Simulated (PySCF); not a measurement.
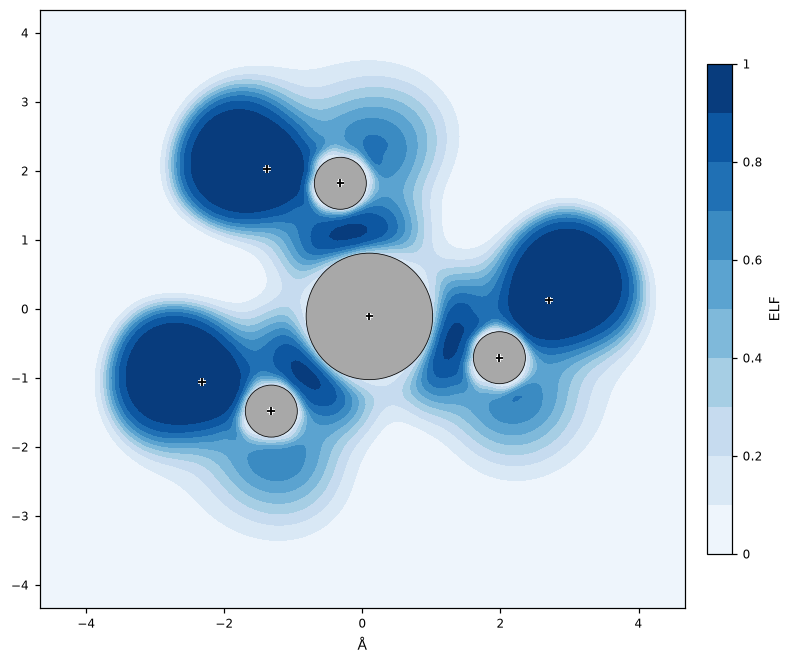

The ELF on a plane through atoms (crosses mark nuclei in the plane; grey discs cover the cores).

These are results of DFT single point, gas phase, functional wB97X in PySCF, not measurements.

Candidates:
A. C3H9Ga
B. H8Si3 (charge +1, doublet)
C. C10H10Fe (charge +1, doublet)

**Which system is this?**

Candidate A: C3H9Ga on the plane of atoms C1, Ga2 and C4, which holds C, Ga and H. C–Ga (1.97 Å): the ELF peaks at about 0.90 in the valence shell of C, 0.7 Å from its nucleus, and is about 0.55 at the midpoint. C–H (1.10 Å): the ELF climbs to about 1 towards the hydrogen, as it does in any bond to H: a covalent bond by its length.

Cost: 3 timed runs behind this (inputs of 11 to 21 atoms) took 17 s to 9.1 min of wall time each, on one thread of various Arm Neoverse and Intel Xeon processors. The hosts were shared, so the times are rough.
